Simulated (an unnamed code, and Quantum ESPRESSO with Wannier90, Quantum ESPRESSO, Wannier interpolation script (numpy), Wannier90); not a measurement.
# Do two codes agree on the Hall response of free-standing square Ru monolayer, spacing 2.74 A?

The same cell of free-standing square Ru monolayer, spacing 2.74 A goes through two programs. Which numbers are robust?

Calculated with the unnamed code, and Quantum ESPRESSO with Wannier90; PBEsol, plane waves, spinors with spin–orbit coupling; Wannier interpolation.

## 1. Set-up

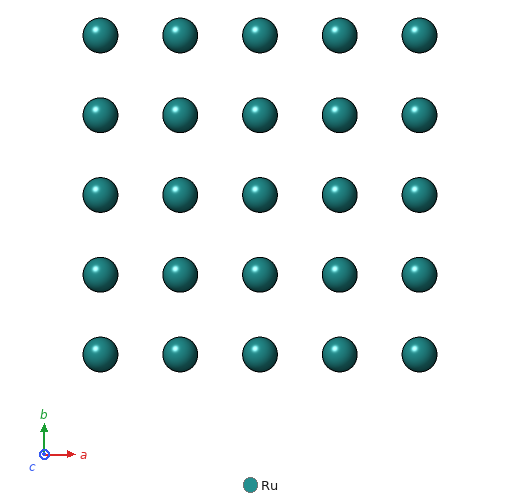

The cell as given, from above (ruthenium teal). 4×4×1 cells are drawn. Some periodic images of atoms are drawn too.

The cell holds 1 atom: 1 Ru. Its edges and angles: a = 2.740 Å, b = 2.740 Å, c = 14.000 Å, α = 90.0°, β = 90.0°, γ = 90.0°. model lattice. Vacuum lies along c.

 

## 2. SCF on spinors, the unnamed code

Without spin–orbit coupling the anomalous Hall conductivity of a collinear magnet vanishes, so the run uses two-component states. It also sets the energy scale for the windows of the Wannier step. With the coupling on, the direction of the moments lowers the symmetry and decides which components may be finite. A path through the zone is solved too, as a test for the model.

Starting order: parallel moments, majority spin along (0.00, 0.00, 1.00).

The input, input.yaml:

```yaml
crystal:
  lattice:
    - [2.74, 0.0, 0.0]
    - [0.0, 2.74, 0.0]
    - [0.0, 0.0, 14.0]
  atoms:
    - { symbol: Ru, position: [0.0, 0.0, 0.5], spin: 1.5, spin_axis: [0.0, 0.0, 1.0] }
kpoints:
  mp_grid: { grid: [8, 8, 1] }
  band_path:
    path: [[0.0, 0.0, 0.0], [0.0, 0.5, 0.0], [0.5, 0.5, 0.0], [0.0, 0.0, 0.0]]
    npoints: 15
scf:
  occupations: { method: fermi_dirac, width: 0.05 }
  n_extra_bands: 12
  max_iter: 120
hamiltonian:
  xc: pbesol
  pseudopotentials: { kind: nc_fr }
magnetization:
  noncollinear: true
  spin_orbit: true
basis:
  ecutwfc: 910.0
output:
  write_bands: true
  eigenvalues: true
checkpoint:
  write: ck
```

Started as:

```sh
dft run input.yaml --threads 2 --pin off --max-ram 6144MiB --backend cpu --events-out ev --progress --plain --runs-dir out
```

Numbers of over 12 decimals in the logs are rounded to 6 here.

Output:

```text
Warning: basis.ecutwfc = 910 eV is below the records' recommended 1142.878222 eV, and the density's cutoff is lower with it unless basis.ecutrho_ratio is high enough to keep the records' density cutoff: compare with a run at a higher cutoff
scf.n_extra_bands = 12 over 16 filled bands (N_el = 16.0): the run solves 28 bands
Engine: dft, aarch64-unknown-linux-gnu
Pseudopotentials: kind: nc_fr
[...]
k-point 0: bands = [... 12 lower, -3.3788, -1.8768, -1.4657, -1.4507, -0.5839, -0.0786, -0.0604, 0.1126, ... 8 higher]
  k-point 1: bands = [... 12 lower, -3.2462, -2.2429, -1.6541, -1.3966, -0.9395, -0.7996, 0.0647, 0.5177, ... 8 higher]
  k-point 2: bands = [... 12 lower, -2.8316, -2.6068, -1.9199, -1.4712, -1.4067, -1.1303, -0.1075, 0.1510, ... 8 higher]
  k-point 14: bands = [... 12 lower, -2.2139, -2.0456, -1.9549, 0.0227, 0.9142, 1.8827, 5.2671, 5.6805, ... 8 higher]
[key lines of the parts left out:]
SCF converged after 24 iterations
Magnetization: |M| = 2.0338 μB,  M = (-0.0000, -0.0000, +2.0338) μB
Free energy (F): -2745.172768 eV
Fermi energy:    -1.234220 eV
```

Run time: 63 s. Hardware: 2 threads of Arm Neoverse V1, shared host; peak memory 0.74 GiB; 2.1 min of CPU time.

This step gave:

```
Fermi energy  : -1.234 eV
magnetization : 2.034 μB
```

The run ends ferromagnetic, in the typed pattern.

The cutoff lies under the one recommended for these potentials, to save time; total energies need not be converged at it.

## 3. Overlaps and projections

The dense sums are done on a tight-binding model made from this coarse mesh. The frozen window covers the Fermi energy, where the model has to be best; the outer window reaches high to give the trial orbitals states to project on.

Trial orbitals: Ru 5s, Ru 5p and Ru 4d (18 spinor functions). The windows are counted from the Fermi energy of the run before: outer to 38.0 eV above it, frozen to 3.0 eV.

input.yaml, the sections that differ from step 2:

```yaml
kpoints:
  mp_grid: { grid: [8, 8, 1] }
checkpoint:
  read: ck
  post_process_only: true
output:
  wannier:
    kmesh: [5, 5, 1]
    projections:
      - { species: Ru, l: s, shell: 5 }
      - { species: Ru, l: p, shell: 5 }
      - { species: Ru, l: d, shell: 4 }
    seedname: w
    disentanglement:
      window: [-5.84, 36.77]
      frozen_window: [-5.84, 1.77]
      conv_tol: 1.0e-07
      mix: 1.0
    minimise: true
    conv_tol: 1.0e-05
    max_iter: 1500
    write_tb: true
    ahc: { kmesh: [20, 20, 1], sigma_tolerance_s_per_cm: 25.0 }
# crystal, scf, hamiltonian, magnetization, basis: as in step 2
```

Output:

```text
[...]
Ru: the file doesn't list 5p, so it is added from the neutral free atom
[...]
Crystal: 1 atoms, lattice volume = 105.106 Å³
Basis set: ecut = 910 eV, 6573 PW (Γ)
Bands: 28, of which v1, the nominal top of the filled ones, is band 16 counted from 1 (15 counted from 0)
Symmetry: 8 space group operations + 8 with time reversal
[...]
k-points: 15 of 64 (time reversal used)
[...]
Wannier search: line search 1 of at most 1500: gauge-dependent spread (as the search counts it) 10.7569538 Å², largest recent change 2.5e0 Å² and fall left 7.0e-2 Å² against conv_tol 1.0e-5 Å², 0 stops escaped
WARN: <dir> by an estimate from the overlaps, the levels of the selected subspace lie 0.023 eV from the frozen bands on average, midway between mesh points. Up to 0.02 eV counts as a good interpolation. More projections, another frozen window or a finer output.wannier.kmesh can bring them closer
[key lines of the parts left out:]
Magnetization: |M| = 2.0338 μB,  M = (+0.0000, +0.0000, +2.0338) μB
Free energy (F): -2745.172768 eV
Fermi energy:    -1.234220 eV
```

The job ended after 5.1 min (2 threads; peak memory 1.8 GiB; 10 min of CPU time).

This step gave:

* gauge-invariant spread: 16.79 Å²
* total spread: 20.85 Å²
* line searches of the spread: 44
* subspace iterations: 67
* mean miss of frozen states between mesh points: 0.02349 eV

## 4. Sums over the zone

Now the model is summed over the zone. Several meshes show the convergence; the finer ones use the symmetry of the state to skip equivalent points.

A script picks the subspace from the projections, lowers the spread by a short descent, and takes spin and orbital operators from the orthonormalised projections. Pairs of states closer than 0.02 eV are damped in the spin and orbital sums (the key broadening serves the optics alone). Meshes are rounded to multiples of the Wannier mesh, and the results are averaged over the point group, which imposes its zeros and equalities. The tops of the windows are set anew from the energies on the Wannier mesh. The key l_leaves_out drops the listed p shells from the orbital operator. The cell holds 14.0 Å along the normal, vacuum included. Logs give S/cm of that cell; tables and results give the sheet's conductance, and components with a current or field along the normal have no meaning. The axis is that of the majority spin, which the programs print as a positive magnetization.

The input, berry.in:

```
seed = w
model = projections
fermi_energy = -1.23422
temperature = 300
threads = 2
electrons = 8
moments = -0.000 -0.000 1.581
meshes = 60 60 1  125 125 1  190 190 1
reduce_mesh = true
outer_window = -5.84 36.72
frozen_window = -5.84 1.77
subspace_iterations = 15
spread_steps = 150
start = atomic
l_leaves_out = 2  # p shells of the metals
broadening = 0.05
plane = -0.5 -0.5 -0.0  1 0 0  0 1 0
plane_points = 61
node_window = 0.2
node_mesh = 14
tight_binding_limit = true
bands_file = bands.tsv
path = 0 0 0  0 0.5 0  0.5 0.5 0  0 0 0
check_window = 1.5
```

Started as:

```sh
python berry.py berry.in
```

Output:

```text
Wannier interpolation of Berry-phase quantities

 bands 130, functions 18, k-points 25 (5 5 1), neighbours 6
 states in the outer window: 108 to 121; frozen: 10 to 14
 subspace: Omega_I = 16.5449 A^2 after 15 iterations; least singular value of the projections 6.37e-02; spread descent 40 steps; share on the trial orbitals 0.9371
 total spread 27.0105 A^2
   n      centre (A)                     spread (A^2)
   1    0.0000    0.0000    7.0014     1.9194
   2    0.0000    0.0000    6.9993     1.9779
   3    0.0000    0.0000    6.9984     2.8646
   4    0.0000    0.0000    7.0007     2.4304
   5    0.0000    0.0000    7.0000     2.1437
   6    0.0000    0.0000    7.0000     2.1990
[...]
sums are averaged over 16 operations of the point group (8 with time reversal)
 Fermi level of the model for 8 electrons at 300 K: -1.2818 eV (-48 meV from the typed one)

 bands on the path within 1.5 eV of the Fermi level: miss against the run's own, r.m.s. 18.1 meV, largest 111 meV (569 levels)
 model ready after 3 s

 anomalous Hall conductivity at the Fermi level (S/cm)
   mesh            T = 0: yz          zx          xy    |  T: yz          zx          xy       seconds   points summed
   60   60    1          0.0         0.0       -78.6  |         0.0         0.0       -97.6       1.1      3600
  125  125    1          0.0         0.0       -64.6  |         0.0         0.0       -98.5       0.7      2275
  190  190    1          0.0         0.0       -80.5  |         0.0         0.0       -91.6       1.5      5250
 mesh 60 60 1: spin Hall z:xy x:yz y:zx       4.9     -11.4      11.5; orbital     519.2    -369.0     -47.7; Nernst   0.000   0.000  -0.910
 mesh 125 125 1: spin Hall z:xy x:yz y:zx       4.6     -11.5      11.6; orbital     519.8    -368.5     -46.9; Nernst   0.000   0.000  -0.936
 mesh 190 190 1: spin Hall z:xy x:yz y:zx       4.9     -11.5      11.5; orbital     519.6    -368.5     -47.2; Nernst   0.000   0.000  -0.691
 without the off-diagonal position elements, mesh 125 125 1, at T:         0.0         0.0       -94.1
 largest part removed by the averaging on the shifted mesh 60 60 1 (noise of model and mesh): ahc 0, shc 1, ohc 5

 at the Fermi level, T = 300 K: states below 8.000, density of states 2.047 /eV a cell
 anomalous Nernst conductivity yz zx xy (A/(m K)):     0.000     0.000    -0.691
 plasma energies xx yy zz (eV):    4.169    4.169    0.000
 spin moment of the model (muB):    0.000    0.000    2.057
 orbital moment about the atoms (muB):   0.0000   0.0000   0.1161
 spin Hall conductivity ((hbar/e) S/cm); rows current, columns field
   x         0.0        0.0        0.0
             0.0        0.0      -11.5
             0.0      -11.5        0.0
   y         0.0        0.0       11.5
             0.0        0.0        0.0
            11.5        0.0        0.0
   z         0.0        4.9        0.0
            -4.9        0.0        0.0
             0.0        0.0        0.0
 orbital (atom-centred) Hall conductivity ((hbar/e) S/cm); rows current, columns field
   x         0.0        0.0        0.0
             0.0        0.0     -368.5
             0.0       47.2        0.0
   y         0.0        0.0      368.5
             0.0        0.0        0.0
           -47.2        0.0        0.0
   z         0.0      519.6        0.0
          -519.6        0.0        0.0
             0.0        0.0        0.0
[...]
curvature map on 61 x 61 points: largest |Omega| x y z (A^2)        0.0        0.0        8.6

 touching points of neighbouring bands within 0.2 eV: 23 found (1 s; the search isn't exhaustive)
    k (fractional)              lower band  E-EF (eV)  Chern number
   0.1469  -0.1419   0.0000        8      -0.050 line or unresolved
  -0.1419   0.1469   0.0000        8      -0.050 line or unresolved
  -0.2021   0.0818   0.0000        9       0.012 line or unresolved
   0.0819  -0.2021   0.0000        9       0.012 line or unresolved
  -0.2111  -0.0497   0.0000        9       0.030 line or unresolved
  -0.0497  -0.2111   0.0000        9       0.030 line or unresolved
   0.2876   0.3021   0.0000        8      -0.089 line or unresolved
   0.1636   0.1475   0.0000        9      -0.001 line or unresolved
  -0.0053  -0.3512   0.0000        7      -0.089 line or unresolved
  -0.3512  -0.0053   0.0000        7      -0.089 line or unresolved
  -0.3317  -0.2757   0.0000        8      -0.061 line or unresolved
  -0.2757  -0.3317   0.0000        8      -0.061 line or unresolved
   0.2145   0.0160   0.0000        9       0.046 line or unresolved
   0.0160   0.2145   0.0000        9       0.046 line or unresolved
   0.1646   0.1118   0.0000        8      -0.061 line or unresolved
   0.3742  -0.2708   0.0000        8      -0.015 line or unresolved
  -0.2708   0.3742   0.0000        8      -0.015 line or unresolved
  -0.1646  -0.1118   0.0000        8      -0.061 line or unresolved
  -0.1364   0.1722   0.0000        9      -0.002 line or unresolved
   0.1722  -0.1363   0.0000        9      -0.002 line or unresolved
  -0.1512  -0.1604   0.0000        9      -0.001 line or unresolved
   0.0015   0.1697   0.0000        8      -0.051 line or unresolved
   0.1697   0.0015   0.0000        8      -0.051 line or unresolved

 done after 9 s
```

It took 8.9 s on 2 threads; peak memory 0.24 GiB; 13 s of CPU time.

Counting electrons on the dense mesh moves the Fermi energy by -48 meV from the typed one; the mesh and smearing of the self-consistent run and the miss of the model all enter. All sums of the script use the moved value.

The model follows the run's bands within 1.5 eV of the Fermi energy to 18 meV r.m.s. and 111 meV at worst, inside the 50 and 400 meV that were set as limits.

On the meshes from coarse to fine the Hall conductance at 300 K reads -0.353, -0.356 and -0.331 e²/h. The last step changes it by about 8 %.

On the meshes from coarse to fine the spin Hall component z:xy at 300 K reads 0.018, 0.017 and 0.018 (hbar/e) e²/h. The value is small, and the last step changes it by about 0.001.

T = 300 K, mesh [190, 190, 1]. The anomalous Hall conductivity, xy by shift of the Fermi energy, zero at the neutral filling:

| shift of the Fermi energy (eV) | anomalous Hall conductivity, xy (e²/h) |
| --- | --- |
| -1.4 | -0.894 |
| -1.2 | -0.744 |
| -1.0 | -0.995 |
| -0.8 | -0.785 |
| -0.6 | -2.16 |
| -0.4 | -2.24 |
| -0.2 | -1.61 |
| 0.0 | -0.331 |
| 0.2 | 0.095 |
| 0.4 | 0.447 |
| 0.6 | 1.17 |
| 0.8 | 0.192 |
| 1.0 | 0.055 |
| 1.2 | 0.744 |
| 1.4 | 0.110 |

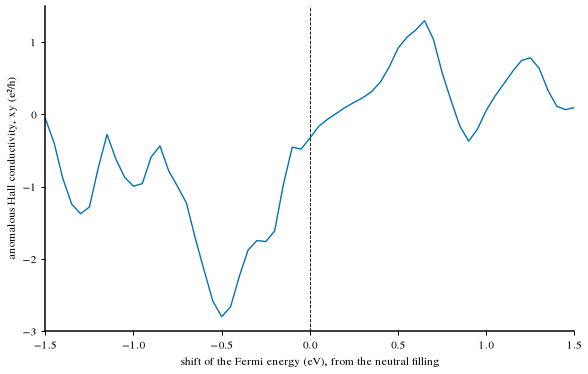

Anomalous Hall conductivity, xy, plotted against shift of the Fermi energy.

T = 300 K, mesh [190, 190, 1]. The spin Hall conductivity, z:xy by shift of the Fermi energy, zero at the neutral filling:

| shift of the Fermi energy (eV) | spin Hall conductivity, z:xy ((hbar/e) e²/h) |
| --- | --- |
| -1.50 | -0.362 |
| -1.25 | -0.919 |
| -1.00 | -0.405 |
| -0.75 | 0.459 |
| -0.50 | 1.05 |
| -0.25 | 0.076 |
| 0.00 | 0.018 |
| 0.25 | -0.094 |
| 0.50 | 0.307 |
| 0.75 | 0.294 |
| 1.00 | 0.062 |
| 1.25 | 0.38 |
| 1.50 | -0.066 |

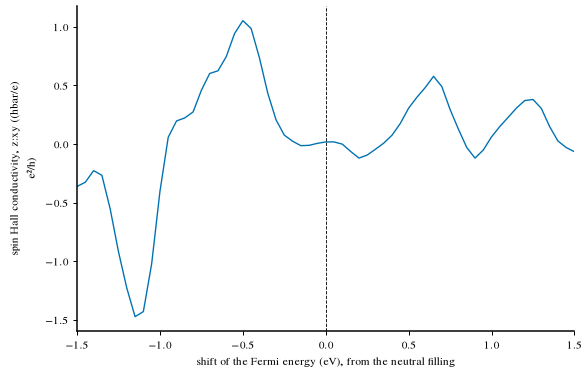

Spin Hall conductivity, z:xy against shift of the Fermi energy.

## 5. SCF on spinors, Quantum ESPRESSO

The second program starts from the same cell and the same pattern of moments (typed as fractions of the valence charge, somewhat larger).

Starting order: parallel moments, majority spin along (0.00, 0.00, 1.00).

The input, scf.in:

```
&control
  calculation = 'scf', prefix = 'w', outdir = './tmp', pseudo_dir = './pseudo'
/
&system
  ibrav = 0, nat = 1, ntyp = 1
  ecutwfc = 71
  occupations = 'smearing', smearing = 'fd', degauss = 0.003675
  nbnd = 29
  noncolin = .true., lspinorb = .true.
  starting_magnetization(1) = 0.141, angle1(1) = 0.0000, angle2(1) = 0.0000
/
&electrons
  conv_thr = 1e-09, mixing_beta = 0.4, mixing_mode = 'plain', electron_maxstep = 100
/
CELL_PARAMETERS angstrom
 2.74000000 0.00000000 0.00000000
 0.00000000 2.74000000 0.00000000
 0.00000000 0.00000000 14.00000000
ATOMIC_SPECIES
 Ru 1.0 Ru.upf
ATOMIC_POSITIONS crystal
 Ru 0.00000000 0.00000000 0.50000000
K_POINTS automatic
 8 8 1 0 0 0
```

Started as:

```sh
OMP_NUM_THREADS=1 mpirun -n 2 pw.x -nk 2 -in scf.in > scf.out
```

Output:

```text
[excerpt: banner, timings and solver notes left out]
Program PWSCF v.7.5 starts
     bravais-lattice index     =            0
     lattice parameter (alat)  =       5.1778  a.u.
     unit-cell volume          =     709.2931 (a.u.)^3
     number of atoms/cell      =            1
     number of atomic types    =            1
     number of electrons       =        16.00
     number of Kohn-Sham states=           29
[...]
Called by *egterg:
     Called by h_psi:
     General routines
     Parallel routines
=------------------------------------------------------------------------------=
   JOB DONE.
=------------------------------------------------------------------------------=
=------------------------------------------------------------------------------=
   JOB DONE.
=------------------------------------------------------------------------------=
[key lines of the parts left out:]
total magnetization       =    -0.00     0.00     2.04 Bohr mag/cell
!    total energy              =    -201.76866398 Ry
the Fermi energy is    -1.2327 ev
convergence has been achieved in  13 iterations
```

Hardware: 2 MPI ranks.

This step gave:

```yaml
fermi_energy: -1.233 eV
magnetization: 0, 0, 2.04 μB
absolute_magnetization: 2.07 μB
```

The run ends ferromagnetic, in the typed pattern.

## 6. States on the Wannier mesh

This interface needs every point of a uniform mesh, without symmetry, and many empty states for the outer window.

The input, nscf.in:

```
&control
  calculation = 'nscf', prefix = 'w', outdir = './tmp', pseudo_dir = './pseudo', verbosity = 'low'
/
&system
  ibrav = 0, nat = 1, ntyp = 1
  ecutwfc = 71
  occupations = 'smearing', smearing = 'fd', degauss = 0.003675
  nbnd = 89
  noncolin = .true., lspinorb = .true.
  starting_magnetization(1) = 0.141, angle1(1) = 0.0000, angle2(1) = 0.0000
  nosym = .true., noinv = .true.
/
&electrons
  conv_thr = 1e-09, mixing_beta = 0.4, mixing_mode = 'plain', electron_maxstep = 100, diago_full_acc = .true.
/
CELL_PARAMETERS angstrom
 2.74000000 0.00000000 0.00000000
 0.00000000 2.74000000 0.00000000
 0.00000000 0.00000000 14.00000000
ATOMIC_SPECIES
 Ru 1.0 Ru.upf
ATOMIC_POSITIONS crystal
 Ru 0.00000000 0.00000000 0.50000000
K_POINTS crystal
25
 0.0000000000 0.0000000000 0.0000000000 0.04000000
 0.0000000000 0.2000000000 0.0000000000 0.04000000
 0.0000000000 0.4000000000 0.0000000000 0.04000000
 ... (the rest of the uniform mesh)
```

Started as:

```sh
OMP_NUM_THREADS=1 mpirun -n 2 pw.x -nk 2 -in nscf.in > nscf.out
```

Output:

```text
[excerpt: banner, timings and solver notes left out]
[banner, memory and clock lines left out]
     bravais-lattice index     =            0
     lattice parameter (alat)  =       5.1778  a.u.
     unit-cell volume          =     709.2931 (a.u.)^3
     number of atoms/cell      =            1
     number of atomic types    =            1
     number of electrons       =        16.00
     number of Kohn-Sham states=           89
     kinetic-energy cutoff     =      71.0000  Ry
     charge density cutoff     =     284.0000  Ry
[...]
20.8175  21.1246  21.1967  21.4060  21.4942  21.5076  21.6534  21.6698
    21.7086  21.8768  22.6740  22.9133  23.6130  24.1154  24.2140  24.8430
    24.8627  25.2001  25.6858  25.9755  26.1454  26.4859  27.1603  27.2418
    27.4546  27.5183  28.3538  28.4444  28.7268  28.8092  29.0814  29.4151
    29.4594
     the Fermi energy is    -1.2173 ev
     (compare with:    -1.2327 eV, computed in scf)
     XML data file, pseudopotentials, collected wavefunctions
```

## 7. The interface to Wannier90

Overlaps between neighbouring points give spreads and the position operator; the spin matrices serve the spin current.

The input, pw2wan.in:

```
&inputpp
  outdir = './tmp', prefix = 'w', seedname = 'w'
  write_mmn = .true., write_amn = .true., write_spn = .true., spn_formatted = .true.
/
```

Started as:

```sh
OMP_NUM_THREADS=1 mpirun -n 2 pw2wannier90.x -in pw2wan.in > pw2wannier90.out
```

Output:

```text
[excerpt: banner, timings and solver notes left out]
[banner, memory and clock lines left out]
     Reading nscf_save data
     ./tmp/w.save/
     IMPORTANT: XC functional enforced from input :
     Exchange-correlation= PBESOL
                           (   1   4  10   8   0   0   0)
     Any further DFT definition will be discarded
     Please, verify this is what you really want
     Reading collected, re-writing distributed wavefunctions
      Spin CASE ( non-collinear )
  Wannier mode is: standalone
  -----------------
  *** Reading nnkp
  -----------------
[...]
0.000000    0.000000    2.554745  1  1  1    1.000000
[... cut ...]
  *** Compute  A projections
  Number of local k points =       25
  AMN calculated
  ---------------
  *** Compute  M
  ---------------
  Number of local k points =       25
  MMN calculated
  ------------------
  *** Compute  Spin
  ------------------
  Number of local k points =       25
  SPIN calculated
  *** Orbital terms are not computed
  *** SHC terms are not computed
  ----------------
  *** Write bands
  ----------------
  *** Plot info is not printed
  *** Parity info is not printed
  ------------
  *** Stop pp
  ------------
     Internal routines:
     Internal routines:
```

(Part 1 of 2 ends here.)

[Logs and program files are shortened in this print: banners, set-up blocks, solver, clock and traceback lines can be left out without a mark of their own.]

[Logs are printed without paths, hosts, clocks, repeated set-up lines and the standing remarks that a program may print on its own settings, such as how far it seeks lower states.]

[Hosts, paths, dates, database ids (printed as entryN), source tags and the programs' standing remarks are cut or masked in the printed files.]

[Where a cell is said to come from a database of computed structures, the database is the Materials Project.]

[Lattice constants of own cells that a recipe calls measured were typed without a cited source.]
